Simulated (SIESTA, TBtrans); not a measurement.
# Green-function transport: 17 atomic layers of GaSb(001), Sb-terminated, between W(100) leads (relaxed at zero bias, lead layers held), part 2 of 3

Aim: how much does the transmission of 17 atomic layers of GaSb(001), Sb-terminated, between W(100) leads (relaxed at zero bias, lead layers held) hang on the level of theory, and what does each level cost? The current runs along the third cell vector; the first and last atoms are layers of the leads.

SIESTA 5.4.2 and TBtrans 5.4.2; PBE, numerical atomic orbitals (DZP), PseudoDojo norm-conserving files converted to PSML; other levels are named step by step (the session's first sound run).

So far. Step 2 (Relaxation with the leads held): The path lists 10 of the run's 11 geometries; the energy of the last one is missing from the table. From the first geometry to the last the energy changes by -1.07 eV. Step 3 (Bulk run of the lead): SIESTA lists orbital radii in bohr. The longest on the lead's atoms, 6.68 bohr, is 3.54 Å, so two such orbitals overlap up to 7.07 Å; the nearest atoms of layers two apart are 8.26 Å apart.

### 4. Self-consistent junction, 0 V, case PBE, DZP, periodic

This step: PBE, numerical atomic orbitals (DZP), PseudoDojo norm-conserving files converted to PSML; periodic run of the junction (SIESTA 5.4.2).

System of this step: 17 atomic layers of GaSb(001), Sb-terminated, between W(100) leads as built, then relaxed. The cell holds 43 atoms: 26 W, 9 Sb and 8 Ga. Its edges and angles: a = 4.497 Å, b = 4.497 Å, c = 47.695 Å, α = 90.0°, β = 90.0°, γ = 90.0°. Regions: left electrode layer, 8 atoms (8 W); scattering region, 27 atoms (10 W, 9 Sb and 8 Ga); right electrode layer, 8 atoms (8 W). The structure's axis is c.

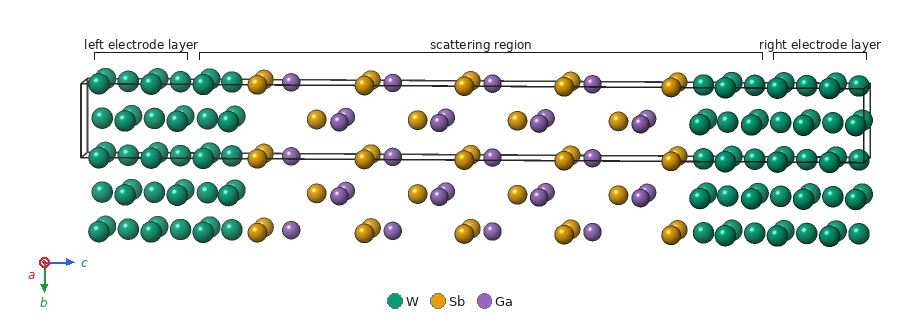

The cell of this step (tungsten teal, antimony orange, gallium purple). 1×2×1 cells are drawn. Some periodic images of atoms are drawn too.

The junction runs as a periodic cell, and its Hamiltonian is saved for the transmission.

DEV.fdf

```
SystemLabel DEV
NumberOfAtoms 43
NumberOfSpecies 3
%block ChemicalSpeciesLabel
  1 74 W
  2 51 Sb
  3 31 Ga
%endblock ChemicalSpeciesLabel
LatticeConstant 1.0 Ang
%block LatticeVectors
  4.497199 0.000000 0.000000
  0.000000 4.497199 0.000000
  0.000000 0.000000 47.694821
%endblock LatticeVectors
AtomicCoordinatesFormat Ang
%block AtomicCoordinatesAndAtomicSpecies
  0.000000 0.000000 0.795000 1
  2.248600 2.248600 0.795000 1
  2.248600 0.000000 2.385000 1
  0.000000 2.248600 2.385000 1
  0.000000 0.000000 3.975000 1
  2.248600 2.248600 3.975000 1
  2.248600 0.000000 5.565000 1
  0.000000 2.248600 5.565000 1
  0.000002 0.000002 7.149343 1
  2.248598 2.248598 7.206147 1
  2.248601 0.000003 8.695449 1
  0.000003 2.248601 8.680535 1
  0.000000 0.000000 10.447028 2
  2.248600 0.000000 12.309312 3
  2.248600 2.248600 13.858928 2
  0.000000 2.248600 15.442337 3
  0.000000 0.000000 16.969462 2
  2.248600 0.000000 18.495180 3
  2.248599 2.248600 20.009584 2
  -0.000000 2.248600 21.531621 3
  0.000000 0.000000 23.052614 2
  2.248600 0.000000 24.573337 3
  2.248600 2.248600 26.094986 2
  0.000001 2.248600 27.609203 3
  0.000000 0.000000 29.135389 2
  2.248600 0.000000 30.662889 3
  2.248600 2.248600 32.245975 2
  0.000000 2.248600 33.793830 3
  0.000000 0.000000 35.655145 2
  2.248600 0.000000 37.427511 1
  0.000000 2.248600 37.410568 1
  0.000001 0.000001 38.957879 1
  2.248600 2.248600 38.900358 1
  2.248600 0.000001 40.548812 1
  0.000001 2.248600 40.553495 1
  0.000000 0.000000 42.129821 1
  2.248600 2.248600 42.129821 1
  2.248600 0.000000 43.719821 1
  0.000000 2.248600 43.719821 1
  0.000000 0.000000 45.309821 1
  2.248600 2.248600 45.309821 1
  2.248600 0.000000 46.899821 1
  0.000000 2.248600 46.899821 1
%endblock AtomicCoordinatesAndAtomicSpecies
XC.Functional GGA
XC.Authors PBE
PAO.BasisSize DZP
PAO.EnergyShift 0.01 Ry
PAO.SplitNorm 0.15
Mesh.Cutoff 300 Ry
ElectronicTemperature 300 K
Spin non-polarized
MaxSCFIterations 200
SCF.MustConverge true
SCF.DM.Tolerance 0.0001
SCF.H.Tolerance 0.001 eV
SCF.Mixer.Method Pulay
SCF.Mixer.Weight 0.05
SCF.Mixer.History 10
WriteMullikenPop 1
%block kgrid.MonkhorstPack
  6 0 0 0.0
  0 6 0 0.0
  0 0 2 0.0
%endblock kgrid.MonkhorstPack
%block TS.Elecs
  Left
  Right
%endblock TS.Elecs
%block TS.Elec.Left
  HS ELEC.TSHS
  DM-init bulk
  chemical-potential Left
  semi-inf-direction -A3
  electrode-position 1
  bulk true
  Eta 0.0001 eV
  Out-of-core true
  tbt.Out-of-core false
%endblock TS.Elec.Left
%block TS.Elec.Right
  HS ELEC.TSHS
  DM-init bulk
  chemical-potential Right
  semi-inf-direction +A3
  electrode-position end -1
  bulk true
  Eta 0.0001 eV
  Out-of-core true
  tbt.Out-of-core false
%endblock TS.Elec.Right
%block TS.ChemPots
  Left
  Right
%endblock TS.ChemPots
%block TS.ChemPot.Left
  mu V/2
  contour.eq
    begin
      C-Left
      T-Left
    end
%endblock TS.ChemPot.Left
%block TS.Contour.C-Left
  part circle
  from -100.0 eV + V/2 to -10 kT + V/2
  points 40
  method g-legendre
%endblock TS.Contour.C-Left
%block TS.Contour.T-Left
  part tail
  from prev to inf
  points 10
  method g-fermi
%endblock TS.Contour.T-Left
%block TS.ChemPot.Right
  mu -V/2
  contour.eq
    begin
      C-Right
      T-Right
    end
%endblock TS.ChemPot.Right
%block TS.Contour.C-Right
  part circle
  from -100.0 eV - V/2 to -10 kT - V/2
  points 40
  method g-legendre
%endblock TS.Contour.C-Right
%block TS.Contour.T-Right
  part tail
  from prev to inf
  points 10
  method g-fermi
%endblock TS.Contour.T-Right
TS.Elecs.Neglect.Principal true
TS.Contours.Eq.Pole 2.5 eV
%block TS.Contours.nEq
  neq
%endblock TS.Contours.nEq
%block TS.Contour.nEq.neq
  part line
  from -|V|/2 - 5 kT to |V|/2 + 5 kT
  delta 0.02 eV
  method mid-rule
%endblock TS.Contour.nEq.neq
Diag.ParallelOverK true
SaveElectrostaticPotential true
DM.UseSaveDM true
SolutionMethod diagon
TS.HS.Save true
```

The run is started by

```console
OMP_NUM_THREADS=1 mpirun -n 4 siesta DEV.fdf > periodic.scf0.out
```

What it wrote:

```text
[set-up: chosen lines alone; mixer, timer, moment and ruler lines and repeats of a warning are left out throughout]
                           *  WELCOME TO SIESTA  *
reinit: Reading from file DEV.fdf
reinit: System Label: DEV
Semicore shell(s) with  8 electrons included in the valence for W
Semicore shell(s) with 10 electrons included in the valence for Sb
Semicore shell(s) with 10 electrons included in the valence for Ga
# WARNING: This information might be incomplete!
siesta: System type = bulk
initatomlists: Number of atoms, orbitals, and projectors:     43   800  1138
redata: Spin configuration                          = none
redata: Mesh Cutoff                                 =   300.0000 Ry
redata: Max. number of SCF Iter                     =      200
Total number of electrons:   603.000000
siesta: k-grid: Number of k-points = 46
Attempting to read DM from file... Failed...
InitMesh: MESH = 48 x 48 x 500 = 1152000
InitMesh: Mesh cutoff (required, used) =   300.000   303.738 Ry
[...]
iscf     Eharris(eV)        E_KS(eV)     FreeEng(eV)     dDmax    Ef(eV) dHmax(eV)
   scf:    1   -91973.219900   -92365.664466   -92365.694283  1.339976 -2.478829 91.926778
   scf:    2   -32088.943465   -73484.493424   -73484.573058  1.420497 -3.726456988.625344
   scf:    3   -90597.888300   -92483.353642   -92483.387266  1.440887 -2.625643 54.990600
   scf:    4   -92518.198981   -92510.384451   -92510.422189  0.063298 -2.696307 35.989155
   scf:    5   -92522.329145   -92521.130976   -92521.173955  0.040053 -2.717525 28.278425
   scf:    6   -92530.163549   -92525.975707   -92526.017181  0.015796 -2.769153 25.249383
   scf:    7   -92535.546251   -92538.363318   -92538.411251  0.107029 -3.008648  8.194118
   scf:    8   -92539.286534   -92542.408444   -92542.457734  0.158891 -3.342301  7.095628
   scf:    9   -92544.031058   -92543.756261   -92543.806289  0.027407 -3.392872  8.630181
   scf:   10   -92541.839231   -92543.388968   -92543.438087  0.020010 -3.388451  9.544170
   scf:   11   -92544.132677   -92545.012100   -92545.065276  0.033744 -3.390333  2.826358
   scf:   12   -92545.399166   -92545.342739   -92545.396427  0.008565 -3.389163  2.490759
   scf:   13   -92545.415656   -92545.422949   -92545.477264  0.006859 -3.375072  1.520742
   scf:   14   -92545.361755   -92545.449819   -92545.504520  0.004282 -3.362647  1.037638
   scf:   15   -92545.473480   -92545.471058   -92545.525612  0.001865 -3.369591  0.192617
   scf:   16   -92545.472726   -92545.472054   -92545.526600  0.000567 -3.370153  0.124785
   scf:   17   -92545.474761   -92545.474183   -92545.528783  0.002410 -3.368376  0.185415
   scf:   18   -92545.475707   -92545.475287   -92545.529872  0.000951 -3.368648  0.052685
   scf:   19   -92545.475550   -92545.475429   -92545.530020  0.000460 -3.368520  0.046282
   scf:   20   -92545.475593   -92545.475520   -92545.530118  0.000482 -3.368918  0.027031
   scf:   21   -92545.475634   -92545.475582   -92545.530183  0.000480 -3.369221  0.019209
   scf:   22   -92545.475643   -92545.475615   -92545.530216  0.000247 -3.369192  0.010314
   scf:   23   -92545.475660   -92545.475638   -92545.530238  0.000112 -3.368951  0.008727
   scf:   24   -92545.475716   -92545.475681   -92545.530275  0.000357 -3.368275  0.004788
   scf:   25   -92545.475693   -92545.475687   -92545.530278  0.000080 -3.368100  0.002361
   scf:   26   -92545.475695   -92545.475692   -92545.530281  0.000085 -3.367930  0.001560
   scf:   27   -92545.475694   -92545.475693   -92545.530281  0.000025 -3.367887  0.001560
   scf:   28   -92545.475698   -92545.475695   -92545.530282  0.000118 -3.367787  0.001081
   scf:   29   -92545.475696   -92545.475696   -92545.530283  0.000023 -3.367787  0.000624
SCF Convergence by DM+H criterion
max |DM_out - DM_in|         :     0.0000227494
max |H_out - H_in|      (eV) :     0.0006235437
SCF cycle converged after 29 iterations
[...]
siesta: E_KS(eV) =           -92545.4757
[...]
Max    0.354244    constrained
[...]
siesta: Final energy (eV):
siesta:  Band Struct. =  -16512.872379
siesta:       Kinetic =   40968.030252
siesta:       Hartree =  194253.049370
siesta:         Edftu =       0.000000
siesta:       Eso     =       0.000000
siesta:    Ext. field =       0.000000
siesta:         Exch. =  -20480.051445
siesta:         Corr. =   -1347.088217
siesta:     Bulk bias =       0.000000
siesta:   Exch.-corr. =  -21827.139662
siesta:  Ion-electron = -431609.341592
siesta:       Ion-ion =  125669.925936
siesta:       Ekinion =       0.000000
siesta: D3 dispersion =       0.000000
siesta:         Total =  -92545.475696
siesta:         Fermi =      -3.367787
[...]
WARNING: BASIS_ENTHALPY and BASIS_HARRIS_ENTHALPY files are deprecated. They will be removed in future releases.
[...]
Job completed
Job completed
```

Run time: 15 min. Hardware: 4 MPI ranks of Arm Neoverse V1, shared host; peak memory 2 GiB.

Numbers from this step:

```yaml
free_energy: -92545.5303 eV
fermi_energy: -3.368 eV
orbitals: 800
lead_step: 0.05069 eV
```

This run is periodic; the leads' self-energies come in only at the next step. Counted from each run's Fermi level, the end layer's on-site energies lie 0.051 eV from those of the bulk electrode, a step that scatters a little. The largest force on an atom between the electrode layers is 0.35 eV/Å.

### 5. T(E) at 0 V, case PBE, DZP, periodic

This step: PBE, numerical atomic orbitals (DZP), PseudoDojo norm-conserving files converted to PSML; Hamiltonian of the periodic cell between leads' self-energies (TBtrans 5.4.2).

T(E) comes from the Green function of the saved Hamiltonian with both leads attached, energy by energy.

TBT.fdf

```
TS.Voltage 0 eV
TBT.HS DEV.TSHS
%block TBT.k
  12 0 0 0.0
  0 12 0 0.0
  0 0 1 0.0
%endblock TBT.k
%block TBT.Contour.line
  from -1.02 eV to 1.02 eV
  delta 0.04 eV
  method mid-rule
%endblock TBT.Contour.line
TBT.T.Bulk true
TBT.DOS.Gf true
TBT.T.Eig 0
TBT.Elecs.Eta 0.0001 eV
%include DEV.fdf
```

The run is started by

```console
OMP_NUM_THREADS=1 mpirun -n 4 tbtrans TBT.fdf > periodic.tbt0.out
```

What it wrote:

```text
[set-up: chosen lines alone; mixer, timer, moment and ruler lines and repeats of a warning are left out throughout]
                           *  WELCOME TO TBtrans  *
reinit: Reading from file TBT.fdf
reinit: System Label: DEV
tbt: Number of transport k-points = 74
tbt: Electronic temperature (reference)             =  300.0000 K
tbt: No applied bias
tbt:           >> Electrodes <<
tbt: >> Left
tbt:   Chemical shift                               =    0.000000 eV
tbt:   Electronic temperature                       =  300.000000 K
tbt:   Electrode self-energy imaginary Eta          =  0.1000E-03 eV
tbt: >> Right
tbt:   Chemical shift                               =    0.000000 eV
tbt:   Electronic temperature                       =  300.000000 K
tbt:   Electrode self-energy imaginary Eta          =  0.1000E-03 eV
ts:              >> TBtrans contour <<
 Left principal cell is perfect!
 Right principal cell is perfect!
Region (27): [A]-device
  [ 9 -- 35 ]
  [ 1 -- 8 ]
  [ 9 -- 14 ]
  [ 36 -- 43 ]
  [ 29 -- 35 ]
Region (5): [TRI] device region
tbt: [memory] sum of electrode and sparse: 24.125 MB
tbt: Estimated file size of DEV.TBT.nc: 11.571 MB
[...]
Currents (ensure entire Fermi function window):
Left -> Right, V [V] / I [A]:  0.00000     V /  0.00000     A
Left -> Right, V [V] / P [W]:  0.00000     V /  0.00000     W
```

The job ended after 6.8 min (4 MPI ranks; peak memory 0.29 GiB).

This step gave:

- transmission at the Fermi level: 0.04145
- open channels of the lead: 2.568
- conductance: 0.04571 G₀
- conductance per area: 1.75e13 S/m²

One spin. Table of transmission by energy, zero at the Fermi level:

```
energy (eV)  transmission
     -1.000        0.0666
     -0.920         0.135
     -0.880         0.112
     -0.760        0.0766
     -0.640        0.0638
     -0.520        0.0550
     -0.480         0.111
     -0.400        0.0765
     -0.280        0.0284
     -0.160        0.0446
     -0.040        0.0618
      0.000        0.0414
      0.040        0.0333
      0.160        0.0252
      0.280        0.0302
      0.400        0.0489
      0.520        0.0841
      0.600         0.155
      0.640         0.104
      0.760         0.153
      0.800         0.191
      0.880         0.162
      0.920         0.181
      1.000         0.169
```

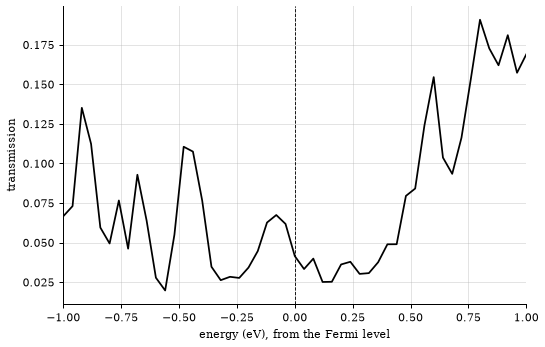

Transmission, plotted against energy.

At the mean Fermi level; k in fractions of b1, b2. Transmission by k, the first 40 of 74 rows:

```
      k1       k2    weight         t
 -0.4167        0   0.01389  0.003641
 -0.3333        0   0.01389   0.01926
   -0.25        0   0.01389   0.07272
 -0.1667        0   0.01389    0.3813
-0.08333        0   0.01389    0.6298
       0        0  0.006944   5.17e-4
     0.5        0  0.006944   2.19e-7
 -0.4167  0.08333   0.01389   8.25e-5
 -0.3333  0.08333   0.01389  0.009898
   -0.25  0.08333   0.01389   0.02145
 -0.1667  0.08333   0.01389   9.89e-4
-0.08333  0.08333   0.01389    0.3126
       0  0.08333   0.01389    0.6253
 0.08333  0.08333   0.01389    0.3126
  0.1667  0.08333   0.01389   9.89e-4
    0.25  0.08333   0.01389   0.02145
  0.3333  0.08333   0.01389  0.009898
  0.4167  0.08333   0.01389   8.25e-5
     0.5  0.08333   0.01389   1.54e-9
 -0.4167   0.1667   0.01389   8.56e-6
 -0.3333   0.1667   0.01389   2.77e-7
   -0.25   0.1667   0.01389   4.93e-5
 -0.1667   0.1667   0.01389   0.02401
-0.08333   0.1667   0.01389   9.74e-4
       0   0.1667   0.01389    0.3431
 0.08333   0.1667   0.01389   9.74e-4
  0.1667   0.1667   0.01389   0.02401
    0.25   0.1667   0.01389   4.93e-5
  0.3333   0.1667   0.01389   2.77e-7
  0.4167   0.1667   0.01389   8.56e-6
     0.5   0.1667   0.01389  9.64e-13
 -0.4167     0.25   0.01389   3.01e-6
 -0.3333     0.25   0.01389   1.93e-5
   -0.25     0.25   0.01389   4.89e-8
 -0.1667     0.25   0.01389   1.08e-4
-0.08333     0.25   0.01389   0.02287
       0     0.25   0.01389   0.08329
 0.08333     0.25   0.01389   0.02287
  0.1667     0.25   0.01389   1.08e-4
    0.25     0.25   0.01389   4.89e-8
```

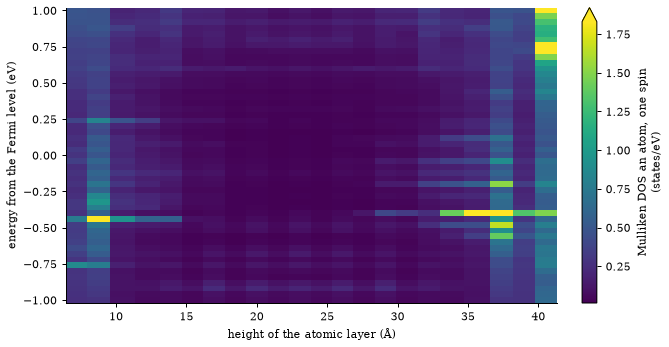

Mulliken DOS an atom, one spin over height of the atomic layer and energy from the Fermi level.

One spin. Table of open channels of the lead by energy, zero at the Fermi level:

```
energy (eV)  open channels of the lead
     -1.000                       2.68
     -0.800                       2.54
     -0.600                       2.43
     -0.400                       2.29
     -0.200                       2.32
      0.000                       2.57
      0.200                       2.87
      0.400                       3.37
      0.600                       3.73
      0.800                       4.44
      1.000                       4.69
```

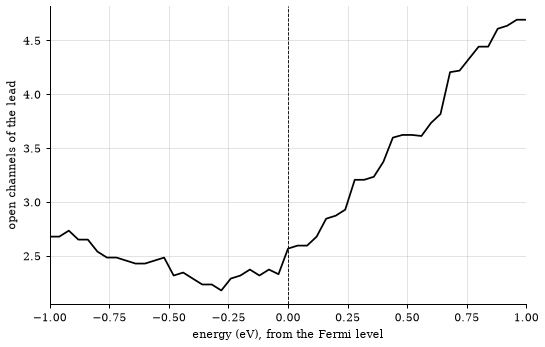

Open channels of the lead against energy.

The density of states, device has structure finer than the step of the table below, so its rows give means over 0.1 eV, whole bins alone (the curve runs from -1 to 1 eV). Peaks (eV: height): -0.76: 7.93, -0.40: 21.3, -0.20: 9.92, 0.24: 6.54, 0.72: 10.7.

One spin; device region. The density of states, device by energy, zero at the Fermi level; means over each step:

```
energy (eV)  density of states, device (states/eV)
       -0.9                                   5.45
       -0.8                                   5.63
       -0.7                                   6.38
       -0.6                                   6.84
       -0.5                                   9.94
       -0.4                                   15.2
       -0.3                                   6.41
       -0.2                                   7.49
       -0.1                                   6.42
        0.0                                   5.90
        0.1                                   5.51
        0.2                                   5.21
        0.3                                   4.66
        0.4                                   4.98
        0.5                                   5.44
        0.6                                   6.90
        0.7                                   8.99
        0.8                                   8.90
        0.9                                   9.31
```

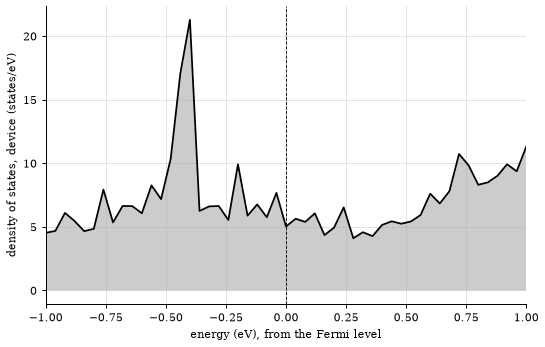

Density of states, device, plotted against energy.

The conductance is 0.0457 G0. That is a thermal mean; T at the Fermi level itself gives 0.0414 G0, and T(E) is not smooth near it. The layers next to the electrodes carry up to 2.8 times the density of states of their neighbours, as a mean over the energy window, which a clean join to the bulk electrodes would not give, so these densities of states aren't the junction's own. In two junctions of this kind that were run again with their own Hamiltonian in the electrode layers, the excess vanished and the conductance moved by 4 and 5 % (one of them with a smaller broadening too); single k-points can move more. By hand: With G0 = 2e²/h = 77.48 µS, G = 0.0457 × 77.48 µS = 3.54 µS, a resistance of 282 kΩ a cell. Per area that is a resistance of 0.0571 Ω µm². The largest transmission lies at k = (-0.08, 0.00), 0.63.

### 6. Self-consistent junction, 0 V, case basis SZP

This step: PBE, numerical atomic orbitals (SZP), PseudoDojo norm-conserving files converted to PSML; periodic run of the junction (SIESTA 5.4.2).

Changed here: basis SZP. A smaller basis is cheaper as a rule and a larger one more complete; the conductance shows what that is worth. The electrode was run again at this level first.

DEV.fdf, as its differences from that of step 4:

```diff
@@ -62,3 +62,3 @@
 XC.Authors PBE
-PAO.BasisSize DZP
+PAO.BasisSize SZP
 PAO.EnergyShift 0.01 Ry
```

The run is started by

```console
OMP_NUM_THREADS=1 mpirun -n 4 siesta DEV.fdf > szp.scf0.out
```

What it wrote:

```text
[...]
initatomlists: Number of atoms, orbitals, and projectors:     43   576  1138
siesta: k-grid: Number of k-points = 46
Attempting to read DM from file... Failed...
InitMesh: MESH = 48 x 48 x 500 = 1152000
[...]
iscf     Eharris(eV)        E_KS(eV)     FreeEng(eV)     dDmax    Ef(eV) dHmax(eV)
[...]
scf:   26   -92537.603097   -92537.603093   -92537.652851  0.000107 -3.363631  0.001617
   scf:   27   -92537.603094   -92537.603094   -92537.652852  0.000019 -3.363603  0.001562
   scf:   28   -92537.603095   -92537.603094   -92537.652852  0.000017 -3.363576  0.001164
   scf:   29   -92537.603096   -92537.603095   -92537.652852  0.000012 -3.363561  0.000983
[...]
SCF Convergence by DM+H criterion
max |DM_out - DM_in|         :     0.0000121720
max |H_out - H_in|      (eV) :     0.0009829139
SCF cycle converged after 29 iterations
siesta:         Total =  -92537.603095
siesta:         Fermi =      -3.363561
Job completed
```

It took 6.1 min on 4 MPI ranks; peak memory 1.6 GiB.

This step gave:

```yaml
free_energy: -92537.6529 eV
fermi_energy: -3.364 eV
orbitals: 576
lead_step: 0.05198 eV
```

Counted from each run's Fermi level, the end layer's on-site energies lie 0.052 eV from those of the bulk electrode, a step that scatters a little. The largest force on an atom between the electrode layers is 0.43 eV/Å.

(Part 2 of 3 ends here.)

[Logs are printed without paths, hosts, clocks, repeated set-up lines and the standing remarks that a program may print on its own settings, such as how far it seeks lower states.]

[Hosts, paths, dates, database ids (printed as entryN), source tags and the programs' standing remarks are cut or masked in the printed files.]

[The hand estimate by Mott's formula is printed only where it lies within 25 % of the full integral.]
